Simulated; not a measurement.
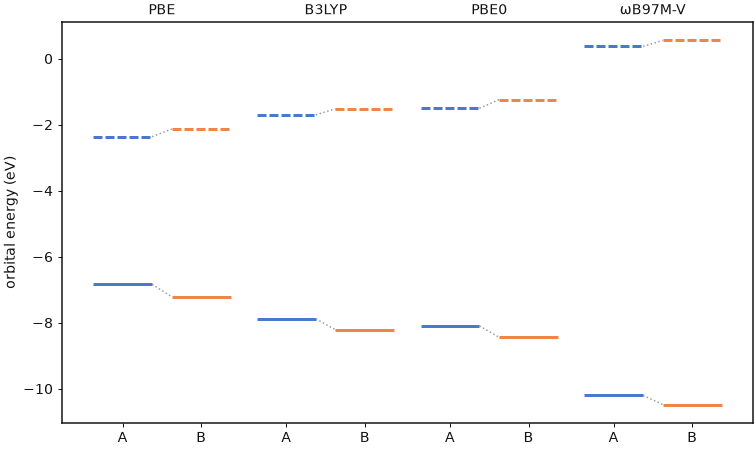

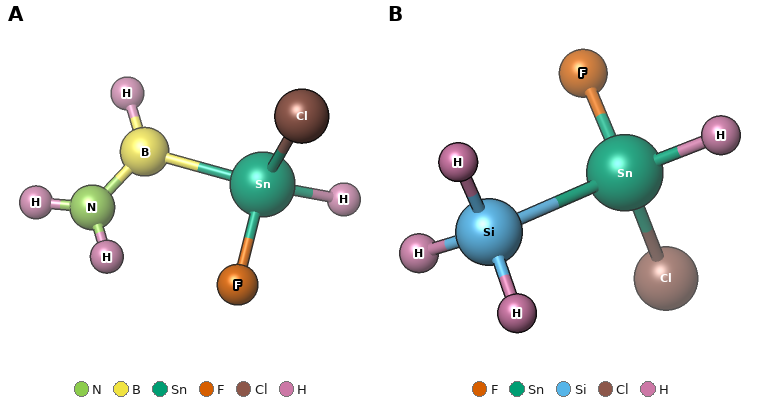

One change: A, BSnNH₄ClF (SMILES N[BH][Sn@H]([F])[Cl]), becomes B, SnSiH₄ClF (SMILES [F][Sn@@H]([SiH3])[Cl]). BNH₃ (bound through B) on Sn is replaced by SiH₃. HOMO (solid) and LUMO (dashed) computed in def2-TZVPP at PBE0-D4/def2-TZVP geometries, both minima by their frequencies, gas phase. Empty levels above zero depend strongly on the basis.

Q: What does the change do to HOMO and LUMO?

A: PBE: the HOMO falls by 0.38 eV, the LUMO rises by 0.23 eV, and the separation goes from 4.47 to 5.08 eV. B3LYP: the HOMO falls by 0.33 eV, the LUMO rises by 0.19 eV, and the separation goes from 6.18 to 6.70 eV. PBE0: the HOMO falls by 0.34 eV, the LUMO rises by 0.26 eV, and the separation goes from 6.59 to 7.20 eV. ωB97M-V: the HOMO falls by 0.28 eV, the LUMO rises by 0.18 eV, and the separation goes from 10.57 to 11.03 eV.

Q: Do the functionals agree on the effect?

A: They agree on the direction for both levels; the HOMO shift lies between −0.38 and −0.28 eV and the LUMO shift between 0.18 and 0.26 eV, while the separations themselves differ by up to 6.1 eV between functionals.

Note: core potentials past krypton; spin-orbit coupling is left out, and with Sn it can shift these values; one conformer of each flexible molecule.
